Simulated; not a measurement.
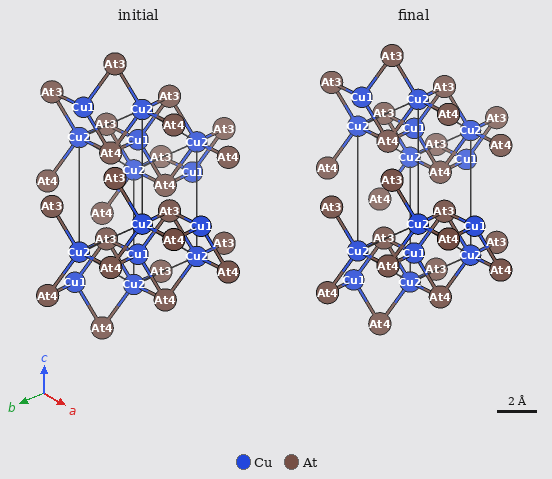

The structure of crystalline CuAt (built on the CuI-type type) (coarse preliminary run) before (left) and after (right) a relaxation, at one scale.

The picture is a ball-and-stick view of the cell of the calculation, seen from a free direction.

The calculation used an electronic-structure code, DFT PBEsol, scalar-relativistic, plane waves, PAW. (plane-wave cutoff 600 eV; k-point mesh 4 × 4 × 4; occupations gaussian; smearing width 0.05 eV; no spin polarisation; cell relaxed at fixed volume; force threshold 0.04 eV/Å; at most 40 steps)

**What changed between the two?**

After 3 accepted moves (4 points after the start) the energy has fallen by 56.9 meV per atom. Largest force component: 0.84 eV/Å at the start, 0.022 eV/Å at the end. The pressure goes from −4.37 to −0.84 GPa. The SCF was repeated once at an unchanged geometry on a basis and grid sized afresh for the cell, which shifted the energy by 2.2 meV per atom at most. The largest moves relative to the cell, 0.23 Å, are those of At3 and At4. At4 goes along +c. Cu stays in place. The drawn cell changes at constant volume: a = b 4.383 → 4.203 Å (−4.1 %), c 7.021 → 7.637 Å (+8.8 %). Some distances before and after: Cu1–At3 2.839 → 2.726 Å. The space group stays P4/nmm (No. 129).

Limits of the set-up: the cutoff lies below the recommended one.

Timing: the PBEsol fixed-volume relaxation behind this (4 atoms in its input) took 28 s of wall time on 4 threads (processor not recorded). The program was a development build.
